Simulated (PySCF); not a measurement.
# Atomic calculation, with input and output: Tc⁺

- system: Tc⁺, configuration 1s2 2s2 2p6 3s2 3p6 3d10 4s2 4p6 4d5 5s1, multiplicity 7.
- method: unrestricted PBEsol, dyall-av2z, non-relativistic, point nucleus (PySCF)

### Input
```python
from pyscf import gto, scf, dft, mp, cc
import basis_set_exchange as bse
mol = gto.M(atom="Tc 0 0 0", charge=1, spin=6, symmetry="D2h",
            basis=gto.basis.parse(bse.get_basis("dyall-av2z", elements=["Tc"], fmt="nwchem")))
mf = dft.UKS(mol, xc="PBEsol")
mf.irrep_nelec = {'Ag': (9, 6), 'B1g': (2, 1), 'B2g': (2, 1), 'B3g': (2, 1), 'B1u': (3, 3), 'B2u': (3, 3), 'B3u': (3, 3)}
mf.kernel()
```

The script is an equivalent of what the driver set up; the driver started from orbitals of its own, so the log can be shorter than this script's would be, and it computed the properties (radii, ⟨L²⟩, response) afterwards. It held the occupations shell by shell, which the script's counts by irreducible representation don't always enforce.

Hardware: 1 CPU thread, shared host.

### Output (extracts)
```
damping factor = 0
level_shift factor = 0
DIIS = <class 'pyscf.scf.diis.CDIIS'>
diis_start_cycle = 1
diis_space = 10
diis_damp = 0
SCF conv_tol = 1e-09
SCF conv_tol_grad = None
number electrons alpha = 24  beta = 18
XC functionals = PBEsol
    J. P. Perdew, A. Ruzsinszky, G. I. Csonka, O. A. Vydrov, G. E. Scuseria, L. A. Constantin, X. Zhou, and K. Burke.,  Phys. Rev. Lett. 100, 136406 (2008)
    J. P. Perdew, A. Ruzsinszky, G. I. Csonka, O. A. Vydrov, G. E. Scuseria, L. A. Constantin, X. Zhou, and K. Burke.,  Phys. Rev. Lett. 100, 136406 (2008)
cycle= 1 E= -4204.0105587899  delta_E= -0.0326  |g|= 0.053  |ddm|= 0.403
cycle= 2 E= -4204.01059513232  delta_E= -3.63e-05  |g|= 0.0351  |ddm|= 0.0489
cycle= 3 E= -4204.01065786513  delta_E= -6.27e-05  |g|= 0.00533  |ddm|= 0.0137
cycle= 4 E= -4204.01066201959  delta_E= -4.15e-06  |g|= 0.00166  |ddm|= 0.00523
cycle= 5 E= -4204.01066264613  delta_E= -6.27e-07  |g|= 5.24e-05  |ddm|= 0.00151
cycle= 6 E= -4204.01066264682  delta_E= -6.88e-10  |g|= 2.87e-06  |ddm|= 7.38e-05
converged SCF energy = -4204.01066264682  <S^2> = 12.000375  2S+1 = 7.0001071
```

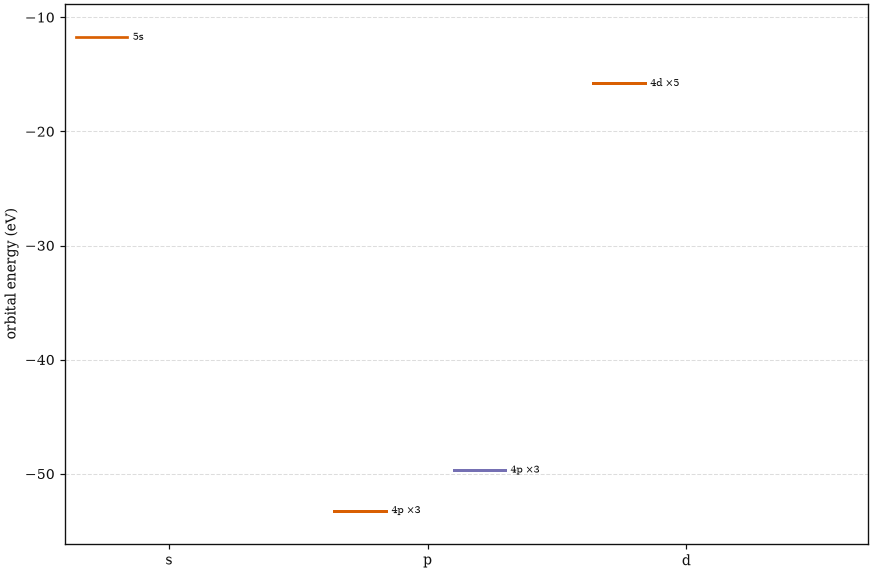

*Orbital energies of the mean field, from the top down to −53.2 eV, by angular momentum, α spin at the left of each column and β at the right; ×n counts the orbitals under one label. Empty levels that the record names by l alone aren't drawn.*

The highest filled orbital is 5s α at −11.7 eV, the lowest empty one d β at −12.0 eV.

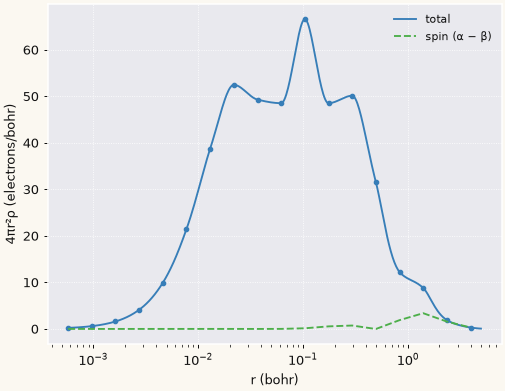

*Spherically averaged radial density 4πr²ρ of the mean field and its spin part; markers are the stored points, which are sparse, and the line is a monotone interpolation between them.*

The largest stored value is 66.6 electrons/bohr at r = 0.10 bohr. Root-mean-square radii of the shells: 3p 0.455, 3s 0.457, 4s 1.16, 4p 1.27, 4d 1.80, 5s 3.23 bohr.

### Key numbers

| quantity | value |
| --- | --- |
| outcome | converged |
| total energy | −4204.0107 hartree |
| kinetic energy | 4201.8966 hartree |
| ⟨S²⟩ | 12.000 |
| SCF iterations | 6 |
| CPU time | 4.7 s (integrals apart) |

### Notes

Relativity is left out, which matters for an atom this heavy.
